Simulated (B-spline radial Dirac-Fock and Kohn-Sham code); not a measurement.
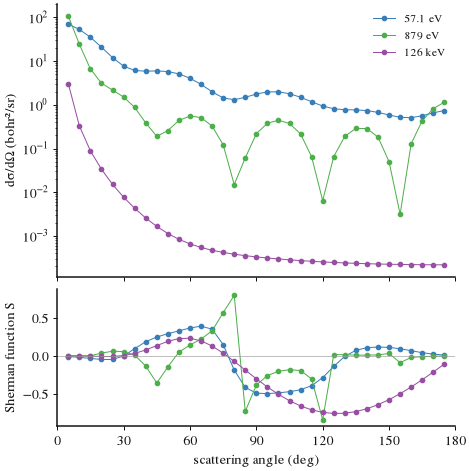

Figure. Differential cross section for elastic electron scattering and the Sherman function against angle at 57.1 eV, 879 eV and 126 keV, computed at the marked angles. The figure is for atomic Lv. The calculation used Dirac partial waves in the static Dirac–Fock field with Furness–McCarthy exchange, no polarisation or absorption (a radial B-spline solver).

At 57.1 eV the cross section is 69.6 bohr²/sr at 5°, 1.8 at 90° and 0.74 at 175°, with minima near 80° and 160°; among the marked angles the Sherman function is largest in size at 95° (−0.50), though it can peak far more sharply between them at a deep minimum; the integral is 48.2 bohr². At 879 eV the cross section is 108 bohr²/sr at 5°, 0.22 at 90° and 1.1 at 175°, with minima near 45°, 80°, 120° and 155°; among the marked angles the Sherman function is largest in size at 120° (−0.84), though it can peak far more sharply between them at a deep minimum; the integral is 14.1 bohr². At 126 keV the cross section is 3.06 bohr²/sr at 5°, 3.3 × 10⁻⁴ at 90° and 2.2 × 10⁻⁴ at 175°, without a marked minimum on this grid; among the marked angles the Sherman function is largest in size at 125° (−0.76); the integral is 1.13 bohr². The model is rough under about 200 eV.
